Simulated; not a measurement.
**Run report: TiI2, single-point calculation**

TiI2 (3 atoms in the cell), computed with DFT PBE, scalar-relativistic, plane waves, PAW, spin-polarised.

The structure was made by swapping elements on the sites of another compound; it need not be a known phase. It belongs to a series of runs on one base structure; here: TbCd2 type (P6/mmm, No. 191). Figures and captions count atoms from 1; the log counts them from 0 in places.

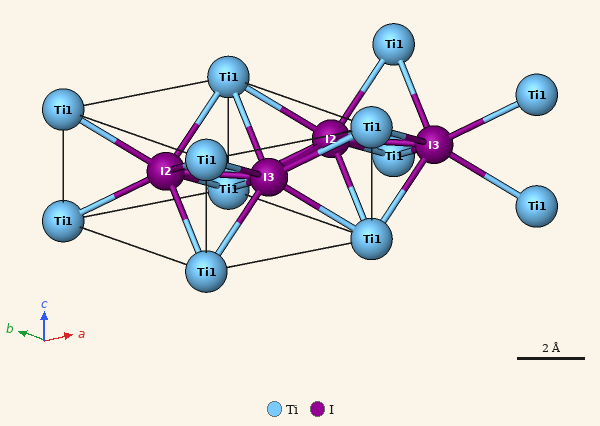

The structure as given in the input (ball-and-stick view of the cell of the calculation, repeated 2 × 1 × 1, seen at an oblique angle; atoms are numbered from 1 in the order of the input).

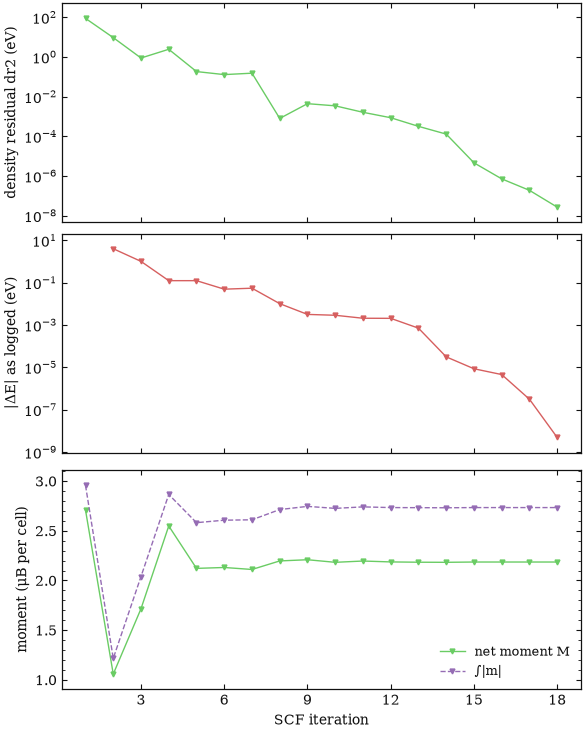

Convergence of the self-consistent field: density residual dr2, size of the energy change and magnetic moment against the SCF iteration. The residual falls unevenly and jumps up by a factor of two or more 2 times on the way down. The net moment goes from 2.7 to 2.2 μB per cell, with excursions between 1.1 and 2.7 on the way.

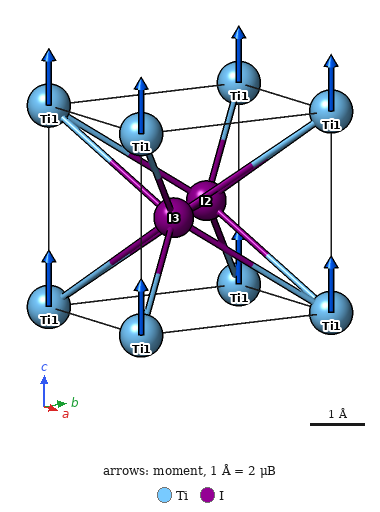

Magnetic moments of the sites as blue arrows (ball-and-stick view of the cell of the calculation, seen slightly off an axis; atoms are numbered from 1 in the order of the input); small moments hardly show. The run is collinear, so the axis drawn is arbitrary. Site moments: Ti1 (2.18 μB); I2, I3 (−0.12 μB). They are counted near the atoms and needn't add up to the moment of the cell.

These pictures come from the run below.

The input
```yaml
crystal:
  lattice:
    - [5.3767017974, 0.0, 0.0]
    - [-2.6883508987, 4.6563603452, 0.0]
    - [0.0, 0.0, 3.7817795602]
  atoms:
    - { symbol: Ti, position: [0.0, 0.0, 0.0], spin: 1.0 }
    - { symbol: I, position: [0.3333333333, 0.6666666667, 0.5] }
    - { symbol: I, position: [0.6666666667, 0.3333333333, 0.5] }
basis:
  ecutwfc: 420
kpoints:
  mp_grid: { grid: [6, 6, 6] }
hamiltonian:
  xc: pbe
scf:
  occupations: { method: gaussian, width: 0.1 }
  lower_state_search: "off"
output:
  forces: true
  stress: true
  eigenvalues: true
  populations: true
magnetization:
  spin_polarized: true
```

Command:
```bash
dft run input.yaml --threads 1 --pin off --max-ram 2560MiB --backend cpu --events-out ev --progress --plain --runs-dir out
```

What the program printed
```
Engine: dft, aarch64-unknown-linux-gnu
Pseudopotentials: kind: paw
Pseudopotential: Ti, paw, valence charge 12, recommended cutoff 420 eV (normal), Ti.paw
Pseudopotential: I, paw, valence charge 17, recommended cutoff 420 eV (normal), I.paw
Functional definition: PBE
  parameter kappa = 0.804
  parameter beta = 0.06672455060314922
  exchange = pbe_x(kappa = kappa, mu = beta*pi^2/3)
  correlation = pbe_c(beta = beta)
Crystal: 3 atoms, lattice volume = 94.680 Å³
Basis set: ecut = 420 eV, 1819 PW (Γ), exchange–correlation on 72×72×54 points (8 copies of the dense FFT grid, shifted against one another)
Bands: 29, of which v1, the nominal top of the filled ones, is band 23 counted from 1 (22 counted from 0)
Symmetry: 24 space group operations
Space group: P6/mmm (ITA 191), of the structure as read, at distance tolerance 4.6e-5 Å
Magnetic group: BNS 191.233 (UNI 1463), of the structure as read, at distance tolerance 4.6e-5 Å
k-points: 28 of 216
Non-local potential: Ti, projectors of the file, l = 0: 3, l = 1: 2, l = 2: 3, l = 3: 1
Non-local potential: I, projectors of the file, l = 0: 2, l = 1: 2, l = 2: 2, l = 3: 2
PAW form: soft (Blöchl's): semilocal exchange-correlation on the pseudo side does not see the compensation charge
PAW one-centre angular grid: Ti, 590 points (default); XC on 64 Gauss nodes
PAW one-centre angular grid: I, 590 points (default); XC on 64 Gauss nodes
Initial density: superposition of atomic densities (chi_scale 0.1, normalization cell, long waves kept (reshape's long-wave potential 0.00 eV rms))
Starting moments: Σ|m| = 1 μB on 1 of 3 sites
Initial wavefunctions: pseudopotential atomic-orbital guess
Functional: x = pbe(κ = 0.804, μ = 0.2195149727645171), c = pbe(β = 0.06672455060314922)
SCF iter   1: F=—  HF=-17527.989276 eV  |F-HF|=—  |Δ(HF+E_count)|=         —  Δρ=1.48e-1 (↑1.48e-1 ↓5.89e-2)  dr2=8.75e1  dr2_m=1.95e0  M=2.709 μB ∫|m|=2.958 μB  β_m=1.00  ethr=3.10e-3  ⟨swp⟩=6.3  Hψ=7489  notcnv=0
preconditioner: auto → Kerker (q_TF=auto, 2.419 Å⁻¹)  [metal: Δε(μ)=0.025 eV  Ē_g=5.620 eV  σ=0.100 eV  W_gap=0.14  n_scr=26 (ndim 8)  ℏωp=16.2 eV  f_vac=0.000  D(μ)=5.12/eV (n_scr^D=44)]
spin=Collinear: Kerker preconditioning applied to the charge; magnetization (m = ρ↑ − ρ↓) channel mixes plain (no charge-response kernel on spin).
SCF iter   2: F=—  HF=-17524.033477 eV  |F-HF|=—  |Δ(HF+E_count)|=    3.96e0  Δρ=8.57e-2 (↑8.57e-2 ↓1.28e-2)  dr2=9.37e0  dr2_m=1.56e0  M=1.058 μB ∫|m|=1.216 μB  β_m=0.30  ethr=3.10e-3  ⟨swp⟩=4.2  Hψ=4217  notcnv=0  defer=28
SCF iter   3: F=—  HF=-17523.033850 eV  |F-HF|=—  |Δ(HF+E_count)|=    1.00e0  Δρ=2.76e-2 (↑2.76e-2 ↓7.79e-3)  dr2=8.78e-1  dr2_m=1.30e-1  M=1.716 μB ∫|m|=2.040 μB  β_m=0.30  ethr=3.10e-3  ⟨swp⟩=3.3  Hψ=3529  notcnv=0  defer=29
SCF iter   4: F=—  HF=-17523.156731 eV  |F-HF|=—  |Δ(HF+E_count)|=   1.23e-1  Δρ=3.30e-2 (↑3.30e-2 ↓7.74e-3)  dr2=2.42e0  dr2_m=2.29e-1  M=2.549 μB ∫|m|=2.866 μB  β_m=1.00  ethr=1.91e-3  ⟨swp⟩=2.9  Hψ=3695  notcnv=0  defer=33
SCF iter   5: F=—  HF=-17523.033388 eV  |F-HF|=—  |Δ(HF+E_count)|=   1.23e-1  Δρ=1.54e-2 (↑1.54e-2 ↓7.64e-3)  dr2=1.82e-1  dr2_m=1.07e-1  M=2.122 μB ∫|m|=2.582 μB  β_m=0.30  ethr=1.91e-3  ⟨swp⟩=2.7  Hψ=2314  notcnv=0  defer=32
SCF iter   6: F=—  HF=-17523.082140 eV  |F-HF|=—  |Δ(HF+E_count)|=   4.88e-2  Δρ=1.14e-2 (↑1.14e-2 ↓4.59e-3)  dr2=1.28e-1  dr2_m=4.92e-2  M=2.131 μB ∫|m|=2.607 μB  β_m=1.00  ethr=3.96e-4  ⟨swp⟩=1.5  Hψ=1936  notcnv=0  defer=31
SCF iter   7: F=—  HF=-17523.136310 eV  |F-HF|=—  |Δ(HF+E_count)|=   5.42e-2  Δρ=5.44e-3 (↑5.44e-3 ↓4.02e-3)  dr2=1.51e-1  dr2_m=1.26e-3  M=2.111 μB ∫|m|=2.611 μB  β_m=0.30  ethr=2.79e-4  ⟨swp⟩=2.1  Hψ=2168  notcnv=0  defer=31
SCF iter   8: F=—  HF=-17523.126225 eV  |F-HF|=—  |Δ(HF+E_count)|=   1.01e-2  Δρ=3.19e-3 (↑3.19e-3 ↓2.58e-3)  dr2=7.90e-4  dr2_m=6.90e-3  M=2.197 μB ∫|m|=2.714 μB  β_m=1.00  ethr=2.79e-4  ⟨swp⟩=2.0  Hψ=1931  notcnv=0  defer=31
SCF iter   9: F=—  HF=-17523.129369 eV  |F-HF|=—  |Δ(HF+E_count)|=   3.14e-3  Δρ=2.12e-3 (↑2.12e-3 ↓3.52e-4)  dr2=4.38e-3  dr2_m=8.47e-4  M=2.209 μB ∫|m|=2.746 μB  β_m=1.00  ethr=1.72e-6  ⟨swp⟩=2.5  Hψ=3166  notcnv=0  defer=31
SCF iter  10: F=—  HF=-17523.132229 eV  |F-HF|=—  |Δ(HF+E_count)|=   2.86e-3  Δρ=1.71e-3 (↑1.71e-3 ↓6.46e-4)  dr2=3.41e-3  dr2_m=4.24e-4  M=2.183 μB ∫|m|=2.726 μB  β_m=0.30  ethr=1.72e-6  ⟨swp⟩=2.0  Hψ=2927  notcnv=0  defer=31
Mixer restart at iter 10: flushing history
spin-set hold released at iteration 10 (site moments contracting): the magnetisation degrees of freedom join the quasi-Newton model from the next iteration; the mixer history was flushed
SCF iter  11: F=—  HF=-17523.134303 eV  |F-HF|=—  |Δ(HF+E_count)|=   2.07e-3  Δρ=1.30e-3 (↑1.30e-3 ↓4.73e-4)  dr2=1.61e-3  dr2_m=1.57e-4  M=2.196 μB ∫|m|=2.741 μB  β_m=0.60  ethr=1.72e-6  ⟨swp⟩=2.0  Hψ=2193  notcnv=0  defer=31
SCF iter  12: F=—  HF=-17523.136353 eV  |F-HF|=—  |Δ(HF+E_count)|=   2.05e-3  Δρ=8.71e-4 (↑8.71e-4 ↓2.80e-4)  dr2=8.57e-4  dr2_m=9.74e-5  M=2.187 μB ∫|m|=2.734 μB  β_m=0.80  ethr=1.72e-6  ⟨swp⟩=2.0  Hψ=2440  notcnv=0  defer=31
SCF iter  13: F=—  HF=-17523.137058 eV  |F-HF|=—  |Δ(HF+E_count)|=   7.05e-4  Δρ=4.23e-4 (↑4.23e-4 ↓1.11e-4)  dr2=3.15e-4  dr2_m=3.42e-5  M=2.184 μB ∫|m|=2.733 μB  β_m=0.90  ethr=1.72e-6  ⟨swp⟩=2.0  Hψ=2372  notcnv=0  defer=31
SCF iter  14: F=—  HF=-17523.137089 eV  |F-HF|=—  |Δ(HF+E_count)|=   3.11e-5  Δρ=2.43e-4 (↑2.43e-4 ↓5.31e-5)  dr2=1.28e-4  dr2_m=1.17e-5  M=2.183 μB ∫|m|=2.732 μB  β_m=0.86  ethr=6.85e-7  ⟨swp⟩=2.0  Hψ=2444  notcnv=0  defer=31
SCF iter  15: F=—  HF=-17523.137081 eV  |F-HF|=—  |Δ(HF+E_count)|=   8.55e-6  Δρ=3.46e-5 (↑3.46e-5 ↓2.26e-5)  dr2=4.57e-6  dr2_m=2.40e-7  M=2.186 μB ∫|m|=2.734 μB  β_m=0.93  ethr=2.79e-7  ⟨swp⟩=1.4  Hψ=1636  notcnv=0  defer=31
SCF iter  16: F=—  HF=-17523.137085 eV  |F-HF|=—  |Δ(HF+E_count)|=   4.55e-6  Δρ=2.50e-5 (↑2.50e-5 ↓6.39e-6)  dr2=7.09e-7  dr2_m=1.28e-7  M=2.186 μB ∫|m|=2.734 μB  β_m=0.97  ethr=9.95e-9  ⟨swp⟩=2.0  Hψ=2273  notcnv=0  defer=31
SCF iter  17: F=—  HF=-17523.137086 eV  |F-HF|=—  |Δ(HF+E_count)|=   3.11e-7  Δρ=8.24e-6 (↑8.24e-6 ↓3.03e-6)  dr2=1.87e-7  dr2_m=1.30e-8  M=2.186 μB ∫|m|=2.734 μB  β_m=0.98  ethr=1.54e-9  ⟨swp⟩=2.0  Hψ=2906  notcnv=0  defer=31
SCF iter  18: F=-17523.137086 eV  HF=-17523.137086 eV  |F-HF|=2.28e-8  |Δ(HF+E_count)|=   4.87e-9  Δρ=3.29e-6 (↑3.29e-6 ↓1.15e-6)  dr2=2.66e-8  dr2_m=1.76e-9  M=2.186 μB ∫|m|=2.734 μB  ethr=2.17e-10  ⟨swp⟩=8.3  Hψ=6511  notcnv=0
SCF 1 converged in 18 iterations: F = -17523.137086 eV  dr2 = 2.66e-8
  greatest PAW one-centre occupation: 0.999 electrons in one spin orbital (limit 2), on the I atom at site 2 (counted from 0), in its partial waves of l = 2
SCF converged after 18 iterations
Magnetization: 2.1863 μB (24.0931 up, 21.9069 down)
Absolute magnetization: 2.7351 μB (∫|ρ↑−ρ↓|, with the PAW one-centre terms)
Spin contamination: 0.1474 ħ² per cell (⟨S²⟩ above its minimum at these occupations)
Per-site moments (μB) at R_I (Å): [(2.1779190910707107, 1.4993550298867953), (-0.1246298849529323, 1.2804990949192547), (-0.12462988495293226, 1.2804990949192547)]
Free energy (F): -17523.137086 eV
Harris-Foulkes:  -17523.137086 eV  (|F-HF|=2.28e-8)
Internal energy: -17523.106237 eV  (E = F + TS)
E sigma→0 (E₀):  -17523.121661 eV
Entropy (-TS):   -0.030849 eV (-10.283 meV/atom)
Fermi energy:    9.230447 eV
--- Per-component energies (eV) ---
  E_band       = -903.776291
  E_kinetic    = 649.548069
  E_local      = -4631.647146  (includes V_loc(G=0)·N_el)
  E_nonlocal   = -168.829614
  E_hartree    = 2313.140543
  E_xc         = -352.154865
  E_vxc        = -377.093408  (∫ρ·V_xc dr)
  E_paw        = -10679.621394  (= ΣΔE_a)
  E_vpaw       = -1002.037809  (= ΣTr[D̂ρ^β])
  E_aug_tail   = 0.000082  (compensation charges beyond the density's cutoff)
  E_ewald      = -4653.541912
  E_smearing   = -0.030849  (= −TS)
  E_closure    = -0.000000  (closes the sum)
  Σ components = -17523.137086   (vs F -17523.137086, Δ=0.00e0)
--- Forces (eV/Å), atoms counted from 1 ---
  atom   1  Ti     0.00000000    -0.00000000     0.00000000
  atom   2  I      0.00000000    -0.00000000     0.00000000
  atom   3  I      0.00000000     0.00000000     0.00000000
  max |Σ_I F_I| component: 9.25e-18 eV/Å
--- Stress (GPa, compression-positive) ---
        5.217874       0.000000       0.000000
        0.000000       5.217874       0.000000
        0.000000       0.000000      -3.604540
  P = ⅓ Tr σ = 2.2771 GPa (22.771 kbar)
--- Band table (eV; the first three rows and the last of 56) ---
  k-point 0 ↑: bands = ["-48.9753", "-36.6285", "-36.6285", "-36.6123", "-36.6123", "-36.5477", "-36.5477", "-36.5404", "-36.5404", "-36.5312", "-36.5140", "-25.3011", "-25.2626", "-25.2626", "-5.6341", "-2.9259", "3.7691", "3.7691", "6.5754", "6.7000", "6.7000", "7.4125", "8.7903", "8.7961", "9.3620", "9.3620", "9.4187", "9.4187", "13.7293"]
  k-point 1 ↑: bands = ["-48.9750", "-36.6285", "-36.6285", "-36.6123", "-36.6123", "-36.5479", "-36.5479", "-36.5405", "-36.5405", "-36.5304", "-36.5132", "-25.3066", "-25.2622", "-25.2622", "-5.5243", "-2.8296", "3.9069", "3.9069", "5.2855", "6.7247", "6.7247", "7.7703", "8.0004", "9.2271", "9.2271", "9.5421", "9.5421", "9.5460", "14.7244"]
  k-point 2 ↑: bands = ["-48.9744", "-36.6285", "-36.6285", "-36.6123", "-36.6123", "-36.5483", "-36.5483", "-36.5409", "-36.5409", "-36.5288", "-36.5116", "-25.3176", "-25.2612", "-25.2612", "-5.2839", "-2.6212", "3.7385", "4.2213", "4.2213", "6.7532", "6.7611", "6.7611", "8.6930", "8.8836", "8.8836", "9.9282", "9.9282", "10.1438", "13.6300"]
  k-point 27 ↓: bands = ["-47.1715", "-36.6632", "-36.6478", "-36.6478", "-36.6307", "-36.5665", "-36.5622", "-36.5622", "-36.5578", "-36.5336", "-36.5336", "-23.5622", "-23.4320", "-23.4320", "-4.1895", "-4.1895", "3.3287", "4.5008", "4.5008", "6.2455", "6.2455", "9.5333", "9.7834", "10.7072", "10.7072", "10.9753", "10.9753", "11.6960", "12.0240"]
--- Löwdin populations: 3 sites ---
  site symbol       q [e]    m [muB]
     0     Ti     11.3308     2.4591
     1      I     17.2069    -0.1657
     2      I     17.2069    -0.1657
  spilling = 0.005552 (of n_electrons = 46.000000)
```

File populations.tsv
```
# site	symbol	l	j	q_up	q_dn
# orbitals = lowdin
# n_electrons = 46.000000
# spilling = 0.005552
0	Ti	0_3S	-	0.998259	0.998246
0	Ti	0_4S	-	0.353038	0.191163
0	Ti	1_3P	-	2.999754	2.999574
0	Ti	2_3D	-	2.543862	0.246862
1	I	0_5S	-	0.993849	0.988205
1	I	1_5P	-	2.526855	2.698247
1	I	2_4D	-	4.999907	4.999864
2	I	0_5S	-	0.993849	0.988205
2	I	1_5P	-	2.526855	2.698247
2	I	2_4D	-	4.999907	4.999864
```

Key numbers

- outcome: converged
- space group (tolerance 0.01 Å): P6/mmm (191)
- electrons treated: 46
- free energy: −17523.1371 eV
- Fermi energy: 9.230 eV
- gap on the k-point mesh: none (metallic)
- net moment of the cell: 2.19 μB
- integrated absolute moment: 2.74 μB
- pressure: 2.28 GPa
- largest force (length of the vector): under 0.001 eV/Å
- hardware: 1 thread of Arm Neoverse V1, 24 GiB of memory available, shared host
- wall time: 17 s
- peak memory: 0.41 GiB
